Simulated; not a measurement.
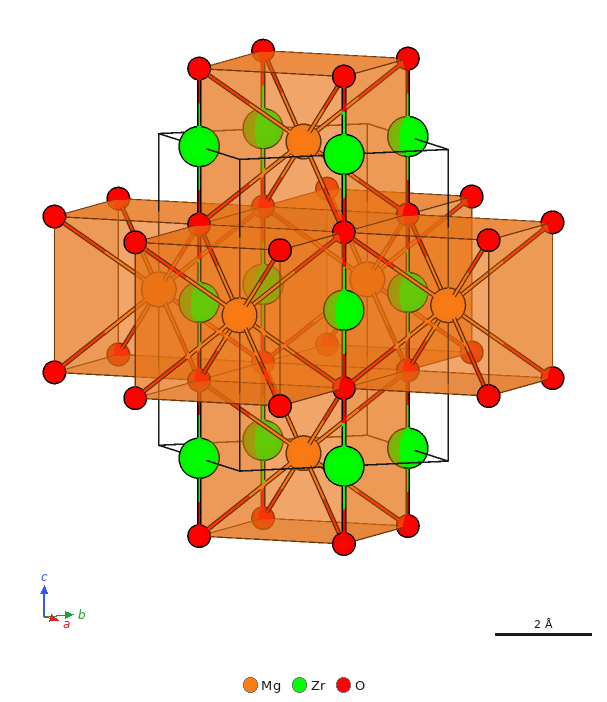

Figure 1. The structure (polyhedral view of the cell 2 times as large as that of the calculation, set on its symmetry axes, seen slightly off an axis; polyhedra are completed across the faces of the cell). An atom can appear more than once, as a periodic image.

**Single-point calculation of MgZr2O2**

MgZr2O2 (I4/mmm, 5 atoms in the cell), computed with DFT PBE, scalar-relativistic, plane waves, PAW, no spin polarisation.

The structure was made by a generator, so it may or may not be a known phase.

### Input
```yaml
crystal:
  lattice:
    - [-2.35288804, 2.35288804, 3.30309215]
    - [2.35288804, -2.35288804, 3.30309215]
    - [2.35288804, 2.35288804, -3.30309215]
  atoms:
    - { symbol: Mg, position: [0.5, 0.5, 0.0] }
    - { symbol: Zr, position: [0.5, 0.0, 0.5] }
    - { symbol: Zr, position: [0.0, 0.5, 0.5] }
    - { symbol: O, position: [0.75, 0.25, 0.5] }
    - { symbol: O, position: [0.25, 0.75, 0.5] }
basis:
  ecutwfc: 420
kpoints:
  mp_grid: { grid: [6, 6, 6] }
hamiltonian:
  xc: pbe
scf:
  occupations: { method: gaussian, width: 0.1 }
  lower_state_search: "off"
output:
  forces: true
  stress: true
  eigenvalues: true
```

Machine: 1 thread of Arm Neoverse V1, 24 GiB of memory available, shared host.

Launch command:
```bash
dft run input.yaml --threads 1 --pin off --max-ram 2560MiB --backend cpu --events-out ev --progress --plain --runs-dir out
```

### What the program printed
```
Engine: dft, aarch64-unknown-linux-gnu
Pseudopotentials: kind: paw
Pseudopotential: Mg, paw, valence charge 10, recommended cutoff 420 eV (normal), Mg.paw
Pseudopotential: Zr, paw, valence charge 12, recommended cutoff 420 eV (normal), Zr.paw
Pseudopotential: O, paw, valence charge 6, recommended cutoff 420 eV (normal), O.paw
Functional definition: PBE
  parameter kappa = 0.804
  parameter beta = 0.06672455060314922
  exchange = pbe_x(kappa = kappa, mu = beta*pi^2/3)
  correlation = pbe_c(beta = beta)
Crystal: 5 atoms, lattice volume = 73.145 Å³
Basis set: ecut = 420 eV, 1435 PW (Γ), exchange–correlation on 64×64×64 points (8 copies of the dense FFT grid, shifted against one another)
Bands: 28, of which v1, the nominal top of the filled ones, is band 23 counted from 1 (22 counted from 0)
Symmetry: 16 space group operations
Space group: I4/mmm (ITA 139), of the structure as read, at distance tolerance 4.2e-5 Å
k-points: 30 of 216
Non-local potential: Mg, projectors of the file, l = 0: 3, l = 1: 2, l = 2: 1
Non-local potential: Zr, projectors of the file, l = 0: 3, l = 1: 2, l = 2: 2, l = 3: 2
Non-local potential: O, projectors of the file, l = 0: 2, l = 1: 2, l = 2: 1
PAW form: soft (Blöchl's): semilocal exchange-correlation on the pseudo side does not see the compensation charge
PAW one-centre angular grid: Mg, 110 points (default); XC on 64 Gauss nodes
PAW one-centre angular grid: Zr, 590 points (default); XC on 64 Gauss nodes
PAW one-centre angular grid: O, 110 points (default); XC on 64 Gauss nodes
Initial density: superposition of atomic densities (neutral atoms: chi_scale 0, normalization atom), corrected by the library's trained network
Initial wavefunctions: pseudopotential atomic-orbital guess
Functional: x = pbe(κ = 0.804, μ = 0.2195149727645171), c = pbe(β = 0.06672455060314922)
SCF iter   1: F=—  HF=-11412.101973 eV  |F-HF|=—  |Δ(HF+E_count)|=         —  Δρ=3.74e-2  dr2=8.48e-1  ethr=1.77e-3  ⟨swp⟩=5.4  Hψ=3750  notcnv=0
preconditioner: auto → Kerker (q_TF=auto, 2.525 Å⁻¹)  [metal: Δε(μ)=0.063 eV  Ē_g=8.224 eV  σ=0.100 eV  W_gap=0.34  n_scr=14 (ndim 8)  ℏωp=19.6 eV  f_vac=0.000  D(μ)=3.46/eV (n_scr^D=26)]
SCF iter   2: F=—  HF=-11411.991808 eV  |F-HF|=—  |Δ(HF+E_count)|=   1.10e-1  Δρ=2.05e-2  dr2=2.03e-1  ethr=1.77e-3  ⟨swp⟩=2.0  Hψ=1533  notcnv=0  defer=16
SCF iter   3: F=—  HF=-11411.952800 eV  |F-HF|=—  |Δ(HF+E_count)|=   3.90e-2  Δρ=6.66e-3  dr2=1.73e-2  ethr=4.42e-4  ⟨swp⟩=2.0  Hψ=1176  notcnv=0  defer=17
SCF iter   4: F=—  HF=-11411.964963 eV  |F-HF|=—  |Δ(HF+E_count)|=   1.22e-2  Δρ=1.39e-2  dr2=1.04e-1  ethr=3.77e-5  ⟨swp⟩=2.0  Hψ=1587  notcnv=0  defer=15
SCF iter   5: F=—  HF=-11411.953316 eV  |F-HF|=—  |Δ(HF+E_count)|=   1.16e-2  Δρ=2.17e-3  dr2=2.45e-3  ethr=3.77e-5  ⟨swp⟩=2.0  Hψ=1223  notcnv=0  defer=14
SCF iter   6: F=—  HF=-11411.953033 eV  |F-HF|=—  |Δ(HF+E_count)|=   2.83e-4  Δρ=2.25e-4  dr2=4.18e-5  ethr=5.32e-6  ⟨swp⟩=1.0  Hψ=824  notcnv=0  defer=14
SCF iter   7: F=—  HF=-11411.953078 eV  |F-HF|=—  |Δ(HF+E_count)|=   4.50e-5  Δρ=9.63e-5  dr2=5.51e-6  ethr=9.08e-8  ⟨swp⟩=2.0  Hψ=1319  notcnv=0  defer=14
SCF iter   8: F=—  HF=-11411.953078 eV  |F-HF|=—  |Δ(HF+E_count)|=   3.49e-7  Δρ=3.87e-5  dr2=9.54e-7  ethr=1.20e-8  ⟨swp⟩=2.0  Hψ=1021  notcnv=0  defer=14
SCF iter   9: F=—  HF=-11411.953078 eV  |F-HF|=—  |Δ(HF+E_count)|=   1.05e-7  Δρ=1.57e-5  dr2=1.49e-7  ethr=2.07e-9  ⟨swp⟩=2.0  Hψ=1318  notcnv=0  defer=14
SCF iter  10: F=-11411.953078 eV  HF=-11411.953078 eV  |F-HF|=1.03e-8  |Δ(HF+E_count)|=   2.12e-9  Δρ=5.01e-6  dr2=1.47e-8  ethr=2.17e-10  ⟨swp⟩=6.5  Hψ=2958  notcnv=0
SCF 1 converged in 10 iterations: F = -11411.953078 eV  dr2 = 1.47e-8
  greatest PAW one-centre occupation: 1.000 electrons in one spin orbital (limit 2), on the Mg atom at site 0 (counted from 0), in its partial waves of l = 1
```

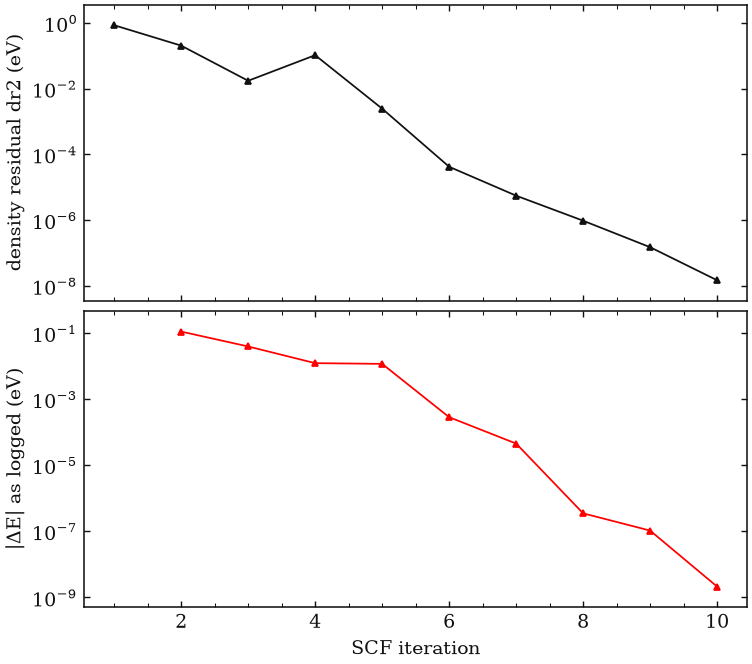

Figure 2. Convergence of the self-consistent field: density residual dr2 and size of the energy change against the SCF iteration. The residual comes down, with one marked jump up, by a factor of about 6, at step 4.

```
SCF converged after 10 iterations
Free energy (F): -11411.953078 eV
Harris-Foulkes:  -11411.953078 eV  (|F-HF|=1.03e-8)
Internal energy: -11411.935701 eV  (E = F + TS)
E sigma→0 (E₀):  -11411.944389 eV
Entropy (-TS):   -0.017377 eV (-3.475 meV/atom)
Fermi energy:    12.711866 eV
--- Per-component energies (eV) ---
  E_band       = -510.384421
  E_kinetic    = 1166.453552
  E_local      = -4098.276572  (includes V_loc(G=0)·N_el)
  E_nonlocal   = 358.181769
  E_hartree    = 1478.057750
  E_xc         = -516.284442
  E_vxc        = -629.447136  (∫ρ·V_xc dr)
  E_paw        = -6521.269628  (= ΣΔE_a)
  E_vpaw       = -263.420541  (= ΣTr[D̂ρ^β])
  E_aug_tail   = 0.005208  (compensation charges beyond the density's cutoff)
  E_ewald      = -3278.803338
  E_smearing   = -0.017377  (= −TS)
  E_closure    = -0.000000  (closes the sum)
  Σ components = -11411.953078   (vs F -11411.953078, Δ=0.00e0)
--- Forces (eV/Å), atoms counted from 1 ---
  atom   1  Mg     0.00000000     0.00000000     0.00000000
  atom   2  Zr     0.00000000     0.00000000     0.00000000
  atom   3  Zr     0.00000000     0.00000000     0.00000000
  atom   4  O     -0.00000000     0.00000000     0.00000000
  atom   5  O     -0.00000000     0.00000000     0.00000000
  max |Σ_I F_I| component: 5.20e-18 eV/Å
--- Stress (GPa, compression-positive) ---
       47.004990       0.000000      -0.000000
        0.000000      47.004990      -0.000000
        0.000000       0.000000     270.887732
  P = ⅓ Tr σ = 121.6326 GPa (1216.326 kbar)
--- Band table (eV; the first three rows and the last of 30) ---
  k-point 0: bands = ["-63.7771", "-35.7894", "-35.6302", "-30.5986", "-30.5986", "-30.4877", "-17.9880", "-15.9708", "-13.9163", "-13.9163", "-13.4394", "-13.4394", "-8.8187", "-1.6873", "3.5237", "4.1203", "4.1203", "7.1342", "7.3949", "7.3949", "10.7760", "11.4311", "12.7441", "15.1382", "15.2770", "15.2770", "15.5563", "17.2379"]
  k-point 1: bands = ["-63.7770", "-35.7850", "-35.6419", "-30.5900", "-30.5898", "-30.4877", "-18.0007", "-15.9638", "-13.9786", "-13.8614", "-13.5171", "-13.4050", "-8.7960", "-1.7043", "3.5109", "4.0384", "4.3853", "6.7261", "7.4206", "8.1228", "11.2270", "11.8819", "12.7467", "13.8953", "14.5255", "15.3442", "15.3791", "16.0761"]
  k-point 2: bands = ["-63.7770", "-35.7763", "-35.6653", "-30.5728", "-30.5724", "-30.4876", "-18.0258", "-15.9498", "-14.1290", "-13.7729", "-13.6389", "-13.3103", "-8.7502", "-1.7366", "3.4837", "3.8822", "4.9677", "6.3139", "7.4747", "9.2698", "11.9051", "12.2831", "12.7521", "13.1404", "13.6412", "14.2729", "15.4902", "15.6959"]
  k-point 29: bands = ["-63.7771", "-35.7245", "-35.6927", "-30.5988", "-30.5988", "-30.4881", "-18.0884", "-15.9133", "-14.0153", "-14.0153", "-13.3578", "-13.3578", "-8.6459", "-1.8287", "3.3890", "5.1478", "5.1478", "6.5640", "6.5640", "8.5557", "10.8572", "11.4622", "12.7646", "12.8983", "13.7197", "13.7197", "15.2622", "16.5063"]
```

### Results in brief

| quantity | value |
| --- | --- |
| outcome | converged |
| space group (tolerance 0.01 Å) | I4/mmm (139) |
| electrons treated | 46 |
| free energy | −11411.9531 eV |
| Fermi energy | 12.712 eV |
| gap on the k-point mesh | none (metallic) |
| pressure | 121.63 GPa |
| largest force (length of the vector) | under 0.001 eV/Å |
| wall time | 4.5 s |
| peak memory | 0.36 GiB |
